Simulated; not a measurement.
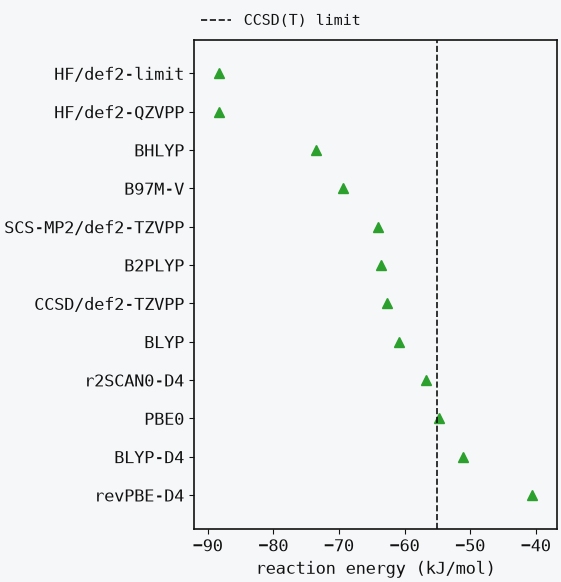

Electronic reaction energy of C₂H₈AlB (C[B](C)[AlH2]) + H₂ ([H][H]) → C₂H₇B (CBC) + AlH₃ ([AlH3]) (SMILES in brackets) at several levels (functionals in def2-TZVPP unless a basis is named), isolated molecules at PBE0-D4 triple-zeta geometries, minima by their frequencies, no zero-point or thermal terms. The line is frozen-core CCSD(T) at the basis limit (MP2 extrapolated from triple and quadruple zeta, plus CCSD(T) less MP2 in a smaller set). B2PLYP holds a correlation term that converges slowly with the basis, so part of the distance to the limit is basis error. No dispersion term is added to BHLYP, B2PLYP, BLYP and PBE0. The distance of SCS-MP2/def2-TZVPP and CCSD/def2-TZVPP to the limit includes basis error.

Which level comes closest to the line (CCSD(T) limit), and which misses most?

Answer. Closest PBE0 (−54.8 kJ/mol), against −55.1 kJ/mol; farthest HF/def2-limit (−88.3 kJ/mol).

Give the values.

Answer.
```
             level  kJ/mol  less CCSD(T) limit
     HF/def2-limit   −88.3               −33.2
     HF/def2-QZVPP   −88.3               −33.2
             BHLYP   −73.5               −18.5
            B97M-V   −69.3               −14.2
SCS-MP2/def2-TZVPP   −64.1                −9.0
            B2PLYP   −63.7                −8.6
   CCSD/def2-TZVPP   −62.7                −7.6
              BLYP   −60.9                −5.8
        r2SCAN0-D4   −56.7                −1.6
              PBE0   −54.8                 0.3
           BLYP-D4   −51.1                 4.0
         revPBE-D4   −40.5                14.6
     CCSD(T) limit   −55.1                 0.0
```
